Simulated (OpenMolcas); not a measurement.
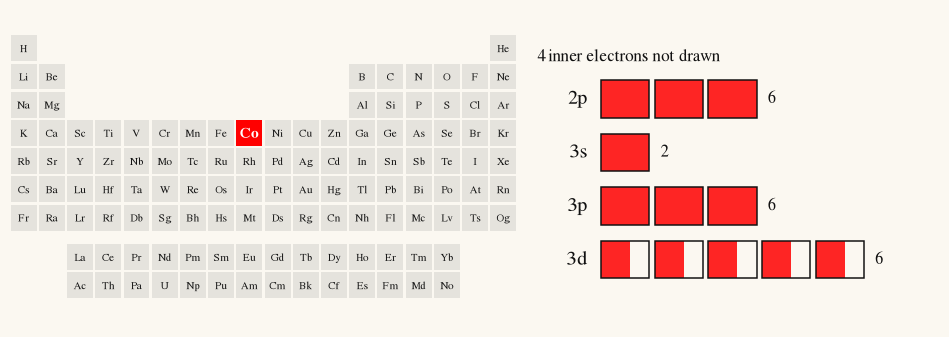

*Left, the place of cobalt in the periodic table; right, the outer shells of the leading configuration of the lowest level: a box for each of the 2l + 1 orbitals, shaded by the share of the shell that is filled, with the electron count at the right.*

## Run report: Co³⁺ complex, multiconfigurational calculation

- system: Co³⁺ with 6 ligands (F; octahedron, 1.99 Å), neutralised by 6 outer point charges of +0.5 e, whose field is part of the energies.
- method: state-averaged SS-CASPT2, IPEA shift 0.5, imaginary shift 0.1 hartree, closed shells 3s 3p of the metal and the valence shells of the ligands correlated, active space 6 electrons in the shell 3d, basis ANO-RCC-VTZP on the metal and ANO-RCC-VDZP on the ligands, DKH2 scalar Hamiltonian, spin-orbit coupling by RASSI with atomic mean-field integrals (OpenMolcas)

### Input
```
&GATEWAY
Coord
7

Co 0.0 0.0 0.0
F 1.990000 0.000000 0.000000
F 0.000000 1.990000 0.000000
F -1.990000 0.000000 0.000000
F 0.000000 -1.990000 0.000000
F 0.000000 0.000000 1.990000
F 0.000000 0.000000 -1.990000
Basis=Co.ANO-RCC-VTZP,F.ANO-RCC-VDZP
Group=XYZ
NoMove
AngMom=0.0 0.0 0.0
AMFI
RICD
XField
3 Angstrom 0
4.790000 0.000000 0.000000 0.500000
0.000000 4.790000 0.000000 0.500000
0.000000 0.000000 4.790000 0.500000
&SEWARD
&RASSCF
FileOrb=start.orb
Symmetry=1
Spin=5
nActEl=6 0 0
Inactive=18 21
Ras2=5 0
CIRoot=5 5 1
SDav=5
CIMx=300
Iter=150 100
PrWF=0.3
OrbListing=Nothing
MaxOrb=0
LevShft=1.0
>>> COPY $Project.JobIph JOB001
&RASSCF
FileOrb=start.orb
Symmetry=1
Spin=3
nActEl=6 0 0
Inactive=18 21
Ras2=5 0
CIRoot=45 45 1
SDav=45
CIMx=300
Iter=150 100
PrWF=0.3
OrbListing=Nothing
MaxOrb=0
LevShft=1.0
>>> COPY $Project.JobIph JOB002
&RASSCF
FileOrb=start.orb
Symmetry=1
Spin=1
nActEl=6 0 0
Inactive=18 21
Ras2=5 0
CIRoot=50 50 1
SDav=50
CIMx=300
Iter=150 100
PrWF=0.3
OrbListing=Nothing
MaxOrb=0
LevShft=1.0
>>> COPY $Project.JobIph JOB003
&RASSI
NrOfJobIphs=3 5 45 50
1 2 3 4 5
1 2 3 4 5 6 7 8 9 10 11 12 13 14 15 16 17 18 19 20 21 22 23 24 25 26 27
28 29 30 31 32 33 34 35 36 37 38 39 40 41 42 43 44 45
1 2 3 4 5 6 7 8 9 10 11 12 13 14 15 16 17 18 19 20 21 22 23 24 25 26 27
28 29 30 31 32 33 34 35 36 37 38 39 40 41 42 43 44 45 46 47 48 49 50
IphNames
JOB001
JOB002
JOB003
EJob
SpinOrbit
DIPRint=1.0
SOCoupling=1000.0
Subsets=2
Property=9
'ANGMOM' 1 'ANGMOM' 2 'ANGMOM' 3 'MLTPL  1' 1 'MLTPL  1' 2 'MLTPL  1' 3
'AMFI' 1 'AMFI' 2 'AMFI' 3
SOProperty=3
'ANGMOM' 1 'ANGMOM' 2 'ANGMOM' 3
>>> COPY JOB001 $Project.JobIph
&CASPT2
Multistate=5 1 2 3 4 5
NoMult
Frozen=5 6
IPEA=0.5
Imaginary=0.1
MaxIter=60
WThr=0.0 0.3 0.05
PrWF=0.5
NoMix
>>> COPY JOB002 $Project.JobIph
&CASPT2
Multistate=45 1 2 3 4 5 6 7 8 9 10 11 12 13 14 15 16 17 18 19 20 21 22
23 24 25 26 27 28 29 30 31 32 33 34 35 36 37 38 39 40 41 42 43 44 45
NoMult
Frozen=5 6
IPEA=0.5
Imaginary=0.1
MaxIter=60
WThr=0.0 0.3 0.05
PrWF=0.5
NoMix
>>> COPY JOB003 $Project.JobIph
&CASPT2
Multistate=50 1 2 3 4 5 6 7 8 9 10 11 12 13 14 15 16 17 18 19 20 21 22
23 24 25 26 27 28 29 30 31 32 33 34 35 36 37 38 39 40 41 42 43 44 45 46
47 48 49 50
NoMult
Frozen=5 6
IPEA=0.5
Imaginary=0.1
MaxIter=60
WThr=0.0 0.3 0.05
PrWF=0.5
NoMix
```

The file start.orb holds starting orbitals from an earlier step. A driver script formed the levels outside the program, from RASSI's spin-orbit matrix and the CASPT2 energies (for multi-state variants, the effective Hamiltonian), averaged over the components of each term or state. The log and the time are those of the CASPT2 step.

Hardware: 1 thread of Arm Neoverse V1, 24 GiB of memory available, shared host.

Run as:
```bash
OMP_NUM_THREADS=1 MOLCAS_MEM=2457 MOLCAS_PROJECT=a pymolcas a.inp > a.log  # once for each step of the input, in one work folder
```

### Output (extracts)
```
--- CASPT2 ---
Orbital specifications:
      -----------------------

      Symmetry species                           1   2
                                                ag  au
      Frozen orbitals                            5   6
      Inactive orbitals                         13  15
      Active orbitals                            5   0
      Secondary orbitals                        49  50
      Deleted orbitals                           0   0
      Number of basis functions                 72  71
Type of calculation                        SS-CASPT2
      Fock operator                              state-specific
      IPEA shift                                 0.50
      Real shift                                 0.00
      Imaginary shift                            0.10
      The input orbitals will be transformed to quasi-canonical
Reference energy:       -1990.1385853661
      E2 (Non-variational):      -1.8050326253
      Shift correction:          -0.0011815062
      E2 (Variational):          -1.8062141315
      Total energy:           -1991.9447994977
      Residual norm:              0.0000009031
      Reference weight:           0.71565
      Contributions to the CASPT2 correlation energy
      Active & Virtual Only:         -0.1168410812
      One Inactive Excited:          -0.2637566061
      Two Inactive Excited:          -1.4244349379
Reference energy:       -1990.1385853660
      E2 (Non-variational):      -1.8050326125
      Shift correction:          -0.0011815063
      E2 (Variational):          -1.8062141188
      Total energy:           -1991.9447994848
      Residual norm:              0.0000009031
      Reference weight:           0.71565
      Contributions to the CASPT2 correlation energy
      Active & Virtual Only:         -0.1168410659
      One Inactive Excited:          -0.2637566086
      Two Inactive Excited:          -1.4244349381
::    CASPT2 Root  1     Total energy:  -1991.94479950
::    CASPT2 Root  2     Total energy:  -1991.94479948
::    CASPT2 Root  3     Total energy:  -1991.94479777
::    CASPT2 Root  4     Total energy:  -1991.89669275
::    CASPT2 Root  5     Total energy:  -1991.89669394
--- CASPT2 ---
Orbital specifications:
      -----------------------

      Symmetry species                           1   2
                                                ag  au
      Frozen orbitals                            5   6
      Inactive orbitals                         13  15
      Active orbitals                            5   0
      Secondary orbitals                        49  50
      Deleted orbitals                           0   0
      Number of basis functions                 72  71
Type of calculation                        SS-CASPT2
      Fock operator                              state-specific
      IPEA shift                                 0.50
      Real shift                                 0.00
      Imaginary shift                            0.10
      The input orbitals will be transformed to quasi-canonical
Reference energy:       -1990.0576595384
      E2 (Non-variational):      -1.8438219474
      Shift correction:          -0.0013112705
      E2 (Variational):          -1.8451332180
      Total energy:           -1991.9027927564
      Residual norm:              0.0000002794
      Reference weight:           0.70780
      Contributions to the CASPT2 correlation energy
      Active & Virtual Only:         -0.1204049450
      One Inactive Excited:          -0.2786395600
      Two Inactive Excited:          -1.4447774424
Reference energy:       -1990.0576595383
      E2 (Non-variational):      -1.8438275166
      Shift correction:          -0.0013114368
      E2 (Variational):          -1.8451389533
      Total energy:           -1991.9027984916
      Residual norm:              0.0000002796
      Reference weight:           0.70779
      Contributions to the CASPT2 correlation energy
      Active & Virtual Only:         -0.1204045436
      One Inactive Excited:          -0.2786389430
      Two Inactive Excited:          -1.4447840299
::    CASPT2 Root  1     Total energy:  -1991.90279276
::    CASPT2 Root  2     Total energy:  -1991.90279849
::    CASPT2 Root  3     Total energy:  -1991.90279293
::    CASPT2 Root  4     Total energy:  -1991.88467697
::    CASPT2 Root  5     Total energy:  -1991.88467080
::    CASPT2 Root  6     Total energy:  -1991.88465570
::    CASPT2 Root  7     Total energy:  -1991.85756015
::    CASPT2 Root  8     Total energy:  -1991.85757807
::    CASPT2 Root  9     Total energy:  -1991.85767634
::    CASPT2 Root 10     Total energy:  -1991.85333425
::    CASPT2 Root 11     Total energy:  -1991.85332526
::    CASPT2 Root 12     Total energy:  -1991.85331138
::    CASPT2 Root 13     Total energy:  -1991.83717687
::    CASPT2 Root 14     Total energy:  -1991.83688719
::    CASPT2 Root 15     Total energy:  -1991.84413403
::    CASPT2 Root 16     Total energy:  -1991.84412210
::    CASPT2 Root 17     Total energy:  -1991.84395830
::    CASPT2 Root 18     Total energy:  -1991.81975458
::    CASPT2 Root 19     Total energy:  -1991.81980841
::    CASPT2 Root 20     Total energy:  -1991.81980586
::    CASPT2 Root 21     Total energy:  -1991.81142231
::    CASPT2 Root 22     Total energy:  -1991.79986187
::    CASPT2 Root 23     Total energy:  -1991.80008034
::    CASPT2 Root 24     Total energy:  -1991.80000016
::    CASPT2 Root 25     Total energy:  -1991.80366528
::    CASPT2 Root 26     Total energy:  -1991.80375599
::    CASPT2 Root 27     Total energy:  -1991.78388825
::    CASPT2 Root 28     Total energy:  -1991.79106348
::    CASPT2 Root 29     Total energy:  -1991.79106721
::    CASPT2 Root 30     Total energy:  -1991.79109997
--- CASPT2 ---
Orbital specifications:
      -----------------------

      Symmetry species                           1   2
                                                ag  au
      Frozen orbitals                            5   6
      Inactive orbitals                         13  15
      Active orbitals                            5   0
      Secondary orbitals                        49  50
      Deleted orbitals                           0   0
      Number of basis functions                 72  71
Type of calculation                        SS-CASPT2
      Fock operator                              state-specific
      IPEA shift                                 0.50
      Real shift                                 0.00
      Imaginary shift                            0.10
      The input orbitals will be transformed to quasi-canonical
Reference energy:       -1990.0373517412
      E2 (Non-variational):      -1.8775084824
      Shift correction:          -0.0012992929
      E2 (Variational):          -1.8788077753
      Total energy:           -1991.9161595165
      Residual norm:              0.0000002485
      Reference weight:           0.70196
      Contributions to the CASPT2 correlation energy
      Active & Virtual Only:         -0.1237989660
      One Inactive Excited:          -0.2870169896
      Two Inactive Excited:          -1.4666925268
Reference energy:       -1990.0083806215
      E2 (Non-variational):      -1.8603353897
      Shift correction:          -0.0012947287
      E2 (Variational):          -1.8616301183
      Total energy:           -1991.8700107398
      Residual norm:              0.0000008982
      Reference weight:           0.70523
      Contributions to the CASPT2 correlation energy
      Active & Virtual Only:         -0.1200070617
      One Inactive Excited:          -0.2928236160
      Two Inactive Excited:          -1.4475047120
::    CASPT2 Root  1     Total energy:  -1991.91615952
::    CASPT2 Root  2     Total energy:  -1991.87001074
::    CASPT2 Root  3     Total energy:  -1991.86998481
::    CASPT2 Root  4     Total energy:  -1991.87000742
::    CASPT2 Root  5     Total energy:  -1991.83396699
::    CASPT2 Root  6     Total energy:  -1991.83504923
::    CASPT2 Root  7     Total energy:  -1991.83493657
::    CASPT2 Root  8     Total energy:  -1991.82071439
::    CASPT2 Root  9     Total energy:  -1991.81988417
::    CASPT2 Root 10     Total energy:  -1991.81344207
::    CASPT2 Root 11     Total energy:  -1991.81103264
::    CASPT2 Root 12     Total energy:  -1991.81166523
::    CASPT2 Root 13     Total energy:  -1991.81103091
::    CASPT2 Root 14     Total energy:  -1991.79726014
::    CASPT2 Root 15     Total energy:  -1991.79703994
::    CASPT2 Root 16     Total energy:  -1991.79718719
::    CASPT2 Root 17     Total energy:  -1991.78804771
::    CASPT2 Root 18     Total energy:  -1991.76306787
::    CASPT2 Root 19     Total energy:  -1991.76303717
::    CASPT2 Root 20     Total energy:  -1991.77692742
::    CASPT2 Root 21     Total energy:  -1991.77702910
::    CASPT2 Root 22     Total energy:  -1991.77693800
::    CASPT2 Root 23     Total energy:  -1991.77136572
::    CASPT2 Root 24     Total energy:  -1991.77110708
::    CASPT2 Root 25     Total energy:  -1991.77112520
::    CASPT2 Root 26     Total energy:  -1991.74229791
::    CASPT2 Root 27     Total energy:  -1991.74010332
::    CASPT2 Root 28     Total energy:  -1991.74097321
::    CASPT2 Root 29     Total energy:  -1991.74305097
::    CASPT2 Root 30     Total energy:  -1991.72828184
```

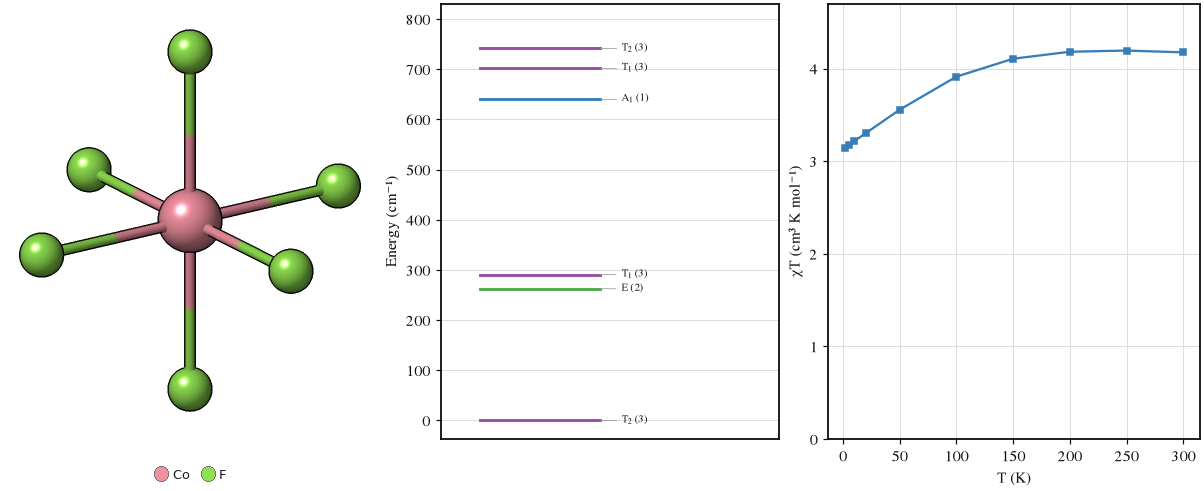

*Co³⁺ (3d⁶) with 6 ligands, F⁻, at 1.99 Å (arrangement: octahedron, Oh), neutralised by outer point charges of +0.5 e, and its levels and susceptibility. Labels give the representation in O, Td, D4 or D3 as the site allows (double group for half-integer spin) where it could be assigned and, in brackets, the degeneracy; spin-free states, where drawn, share the zero of the spin-orbit levels. Powder susceptibility by Van Vleck's formula.*

The ground level is T₂, 3-fold degenerate, 100 % from states of spin multiplicity 5. The next level lies at 263 cm⁻¹ (E). χT is 3.15 cm³ K mol⁻¹ at 2 K and 4.18 at 300 K, an effective moment of 5.78 μB.

### Summary

```tsv
quantity	value
outcome	converged; degenerate states are split by up to 390 cm⁻¹
energy of the lowest spin-free term	−1991.94480 hartree
energy of the lowest spin-orbit level	−1991.94710 hartree
CASPT2 correlation energy	−1.8062 hartree
largest spread among components of a term	389.9 cm⁻¹
lowest reference weight	0.669
wall time	6.9 min
peak memory	0.2 GiB
```

### Notes

The components of ¹E, which symmetry makes degenerate, are split by 390 cm⁻¹ in CASPT2, and those of 8 more by over 50 cm⁻¹. This is an artefact; the levels of such states rest on averages and are uncertain by about as much. To bear in mind: small active space favours high spin, ground spin may be wrong; with a single d shell and no ligand orbitals active, the ligand field and the g values of a late 3d ion can be well off; distances are set from ionic radii, not optimised.
